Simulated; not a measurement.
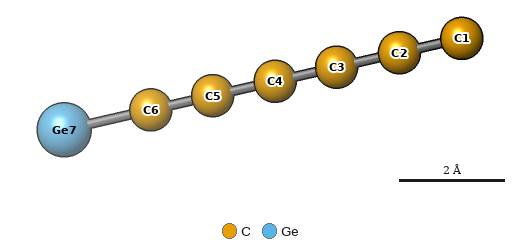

Figure 1. The starting structure (ball-and-stick view, seen at a tilt; atoms are numbered from 1 in the order of the input). Sticks mark near contacts.

## Geometry relaxation of C$_{6}$Ge

The run: geometry relaxation of C$_{6}$Ge, SMILES [C]=C=C=C=C=[C]=[Ge]. Method and program: RKS PBE0-D4/def2-TZVPP.

Figures and captions count atoms from 1; the log counts them from 0 in places.

### Input file
```yaml
crystal:
  periodic: [false, false, false]
  atoms:
    - { symbol: C, position_ang: [0.0, 0.0, -3.9692218] }
    - { symbol: C, position_ang: [0.0, 0.0, -2.66932307] }
    - { symbol: C, position_ang: [0.0, 0.0, -1.35724001] }
    - { symbol: C, position_ang: [0.0, 0.0, -0.07684381] }
    - { symbol: C, position_ang: [0.0, 0.0, 1.22894915] }
    - { symbol: C, position_ang: [0.0, 0.0, 2.51814322] }
    - { symbol: Ge, position_ang: [0.0, 0.0, 4.32552632] }
basis:
  gaussian: { orbitals: def2-TZVPP }
hamiltonian:
  xc: pbe0
  dispersion: d4
relax:
  f_tol: 0.002
  max_steps: 150
```

Run on 4 threads of Arm Neoverse N1, 98 GiB of memory available, shared host.

Launched with:
```bash
dft run input.yaml --threads 4 --pin off --max-ram 10240MiB --backend cpu --events-out ev --progress --plain --runs-dir out
```

### Log
```
The last accepted step is kept in [file] (removed where the run ends without a failure and the disk answers)
Engine: dft, aarch64-unknown-linux-gnu
Functional definition: PBE0
  parameter a = 0.25
  parameter kappa = 0.804
  parameter beta = 0.06672455060314922
  exchange = (1 - a)*pbe_x(kappa = kappa, mu = beta*pi^2/3) + a*exact_x
  correlation = pbe_c(beta = beta)
1481 factors; their error is unknown
mean field evaluation 1: about -62706.7102 eV, gradient 6.1e1 eV
mean field evaluation 2: about -62470.8419 eV, gradient 2.1e2 eV
mean field evaluation 4: about -62705.6804 eV, gradient 5.7e1 eV
mean field evaluation 8: about -62719.1556 eV, gradient 4.7e-1 eV
mean field -62719.15591918 eV, -2304.8864674590 hartree, gradient 1.5e-5 eV, S^2 0.000000; 0 other end points of the search recorded, 0 dependent functions left out
the calculation of the forces begins
reference -62719.15595117 eV, -2304.8864686347 hartree; 34, 34 occupied and 200, 200 virtual orbitals, 1481 factors
relax step   1: F+E_penalty+E_count = -62719.32463631 eV  Δ(F+E_penalty+E_count) = +0.000e0 eV  max|allowed force component| = 1.691e0 eV/Å  Δτ_max = 0.0000 Å  (60 SCF iters, accepted)
these checks for a lower state are left out or cut short: starts, cluster_reference, orbital_swaps, neighbouring_geometries, increment
1481 factors; their error is unknown
mean field evaluation 16: about -62719.2398 eV, gradient 4.7e-1 eV
mean field -62719.24017988 eV, -2304.8895639827 hartree, gradient 2.1e-5 eV, S^2 0.000000; 0 other end points of the search recorded, 0 dependent functions left out
the calculation of the forces begins
reference -62719.24021183 eV, -2304.8895651568 hartree; 34, 34 occupied and 200, 200 virtual orbitals, 1481 factors
relax step   2: F+E_penalty+E_count = -62719.41100421 eV  Δ(F+E_penalty+E_count) = -8.637e-2 eV  max|allowed force component| = 3.508e-1 eV/Å  Δτ_max = 0.0531 Å  (42 SCF iters, accepted)
these checks for a lower state are left out or cut short: starts, cluster_reference, orbital_swaps, neighbouring_geometries, increment
1481 factors; their error is unknown
mean field -62719.24254945 eV, -2304.8896510629 hartree, gradient 1.3e-5 eV, S^2 0.000000; 0 other end points of the search recorded, 0 dependent functions left out
the calculation of the forces begins
reference -62719.24258141 eV, -2304.8896522372 hartree; 34, 34 occupied and 200, 200 virtual orbitals, 1481 factors
relax step   3: F+E_penalty+E_count = -62719.41378378 eV  Δ(F+E_penalty+E_count) = -2.780e-3 eV  max|allowed force component| = 3.180e-2 eV/Å  Δτ_max = 0.0123 Å  (43 SCF iters, accepted)
these checks for a lower state are left out or cut short: starts, cluster_reference, orbital_swaps, neighbouring_geometries, increment
1481 factors; their error is unknown
mean field evaluation 32: about -62719.2423 eV, gradient 4.7e-1 eV
mean field -62719.24257038 eV, -2304.8896518320 hartree, gradient 2.2e-5 eV, S^2 0.000000; 0 other end points of the search recorded, 0 dependent functions left out
the calculation of the forces begins
reference -62719.24260233 eV, -2304.8896530062 hartree; 34, 34 occupied and 200, 200 virtual orbitals, 1481 factors
relax step   4: F+E_penalty+E_count = -62719.41379276 eV  Δ(F+E_penalty+E_count) = -8.973e-6 eV  max|allowed force component| = 9.504e-3 eV/Å  Δτ_max = 0.0006 Å  (43 SCF iters, accepted)
these checks for a lower state are left out or cut short: starts, cluster_reference, orbital_swaps, neighbouring_geometries, increment
1481 factors; their error is unknown
mean field -62719.24256745 eV, -2304.8896517244 hartree, gradient 2.2e-5 eV, S^2 0.000000; 0 other end points of the search recorded, 0 dependent functions left out
the calculation of the forces begins
reference -62719.24259940 eV, -2304.8896528986 hartree; 34, 34 occupied and 200, 200 virtual orbitals, 1481 factors
relax step   5: F+E_penalty+E_count = -62719.41379402 eV  Δ(F+E_penalty+E_count) = -1.267e-6 eV  max|allowed force component| = 3.811e-4 eV/Å  Δτ_max = 0.0002 Å  (43 SCF iters, accepted)
1481 factors; their error is unknown
mean field evaluation 64: about -62718.9506 eV, gradient 4.8e-2 eV
```

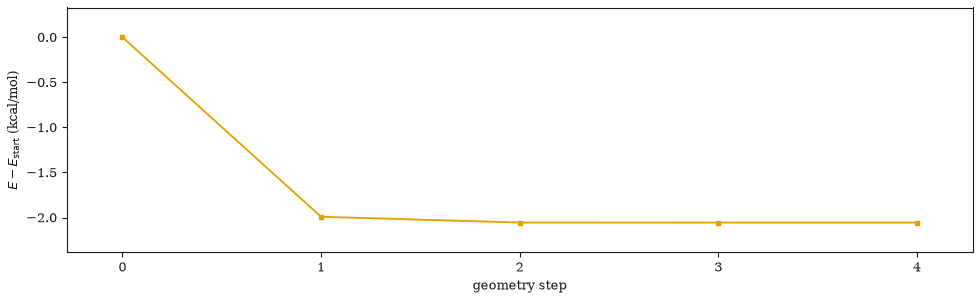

Figure 2. Progress of the relaxation, step by step (the first geometry is step 0 here and step 1 in the log).

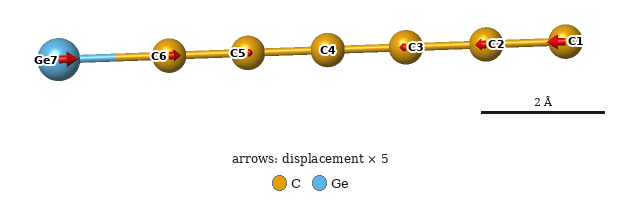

Figure 3. The starting structure with the displacements as red arrows, magnified 5 times (ball-and-stick view, seen at a tilt). The two geometries are laid on each other by the best rigid fit. The atom that moves furthest after the best rigid fit is Ge7 (0.065 Å). By element the largest moves are Ge 0.065 Å, C 0.063 Å. Distances before and after: C6–Ge7 1.807 → 1.781 Å, C1–C2 1.300 → 1.274 Å, C3–C4 1.280 → 1.257 Å, C5–C6 1.289 → 1.267 Å. The energy falls by 2.06 kcal/mol in 4 geometry steps. Largest force component: 1.7 eV/Å at the start, 0.00038 eV/Å at the end. (Atoms are counted from 1 in the order of the input.)

```
mean field -62719.24256745 eV, -2304.8896517244 hartree, gradient 2.1e-5 eV, S^2 0.000000; 1 other end points of the search recorded, 0 dependent functions left out
the calculation of the forces begins
reference -62719.24259940 eV, -2304.8896528986 hartree; 34, 34 occupied and 200, 200 virtual orbitals, 1481 factors
Total energy: -62719.41382597 eV, -2304.8959453590 hartree
Atom 0 at     0.000000    -0.000000    -3.906639 Å, force     0.000000    -0.000000     0.000003 eV/Å
Atom 1 at     0.000000    -0.000000    -2.632376 Å, force     0.000000    -0.000000     0.000168 eV/Å
Atom 2 at    -0.000000     0.000000    -1.335306 Å, force    -0.000000     0.000000    -0.000335 eV/Å
Atom 3 at    -0.000000     0.000000    -0.078172 Å, force    -0.000000     0.000000     0.000381 eV/Å
Atom 4 at    -0.000000     0.000000     1.212276 Å, force     0.000000     0.000000    -0.000305 eV/Å
Atom 5 at    -0.000000    -0.000000     2.479377 Å, force    -0.000000    -0.000000     0.000148 eV/Å
Atom 6 at     0.000000    -0.000000     4.260830 Å, force     0.000000     0.000000    -0.000060 eV/Å
Dipole moment:     0.000000    -0.000000     1.935201 e Å
```

### Trajectory as extended XYZ (Å, eV, eV/Å), 5 frames, from step=1 to step=5
```
7
Properties=species:S:1:pos:R:3:forces:R:3 step=1 energy=-62719.32464
C     0.0000    0.0000   -3.9692    0.0000   0.0000   1.6909
C     0.0000    0.0000   -2.6693    0.0000   0.0000  -0.5699
C     0.0000    0.0000   -1.3572    0.0000   0.0000   0.6528
C     0.0000    0.0000   -0.0768    0.0000   0.0000  -0.5883
C     0.0000    0.0000    1.2289    0.0000   0.0000   0.4146
C     0.0000    0.0000    2.5181    0.0000   0.0000  -0.8425
Ge    0.0000    0.0000    4.3255    0.0000   0.0000  -0.7575
7
Properties=species:S:1:pos:R:3:forces:R:3 step=2 energy=-62719.41100
C     0.0000    0.0000   -3.9161    0.0000   0.0000   0.3508
C     0.0000    0.0000   -2.6368    0.0000   0.0000  -0.2386
C     0.0000    0.0000   -1.3385    0.0000   0.0000   0.1181
C     0.0000    0.0000   -0.0784    0.0000   0.0000  -0.1345
C     0.0000    0.0000    1.2131    0.0000   0.0000   0.1506
C     0.0000    0.0000    2.4835    0.0000   0.0000   0.0030
Ge    0.0000    0.0000    4.2732    0.0000   0.0000  -0.2494
7
Properties=species:S:1:pos:R:3:forces:R:3 step=3 energy=-62719.41378
C     0.0000    0.0000   -3.9062    0.0000   0.0000  -0.0194
C     0.0000    0.0000   -2.6322    0.0000   0.0000   0.0045
C     0.0000    0.0000   -1.3353    0.0000   0.0000   0.0098
C     0.0000    0.0000   -0.0783    0.0000   0.0000  -0.0030
C     0.0000    0.0000    1.2121    0.0000   0.0000  -0.0095
C     0.0000    0.0000    2.4790    0.0000   0.0000   0.0318
Ge    0.0000    0.0000    4.2609    0.0000   0.0000  -0.0141
7
Properties=species:S:1:pos:R:3:forces:R:3 step=4 energy=-62719.41379
C     0.0000    0.0000   -3.9068    0.0000   0.0000   0.0067
C     0.0000    0.0000   -2.6325    0.0000   0.0000  -0.0004
C     0.0000    0.0000   -1.3353    0.0000   0.0000  -0.0034
C     0.0000    0.0000   -0.0781    0.0000   0.0000   0.0022
C     0.0000    0.0000    1.2124    0.0000   0.0000   0.0003
C     0.0000    0.0000    2.4795    0.0000   0.0000  -0.0095
Ge    0.0000    0.0000    4.2608    0.0000   0.0000   0.0042
7
Properties=species:S:1:pos:R:3:forces:R:3 step=5 energy=-62719.41379
C     0.0000    0.0000   -3.9066    0.0000   0.0000   0.0000
C     0.0000    0.0000   -2.6324    0.0000   0.0000   0.0002
C     0.0000    0.0000   -1.3353    0.0000   0.0000  -0.0003
C     0.0000    0.0000   -0.0782    0.0000   0.0000   0.0004
C     0.0000    0.0000    1.2123    0.0000   0.0000  -0.0003
C     0.0000    0.0000    2.4794    0.0000   0.0000   0.0001
Ge    0.0000    0.0000    4.2608    0.0000   0.0000  -0.0001
```

### Results in brief

| quantity | value |
| --- | --- |
| outcome | converged |
| total energy | −62719.4138 eV |
| mean-field energy | −62719.2426 eV |
| SCF solution under orbital rotations | stable |
| largest force (length of the vector) at the end | under 0.001 eV/Å |
| wall time | 47 s (CPU time 3 min) |
| peak memory | 0.69 GiB |
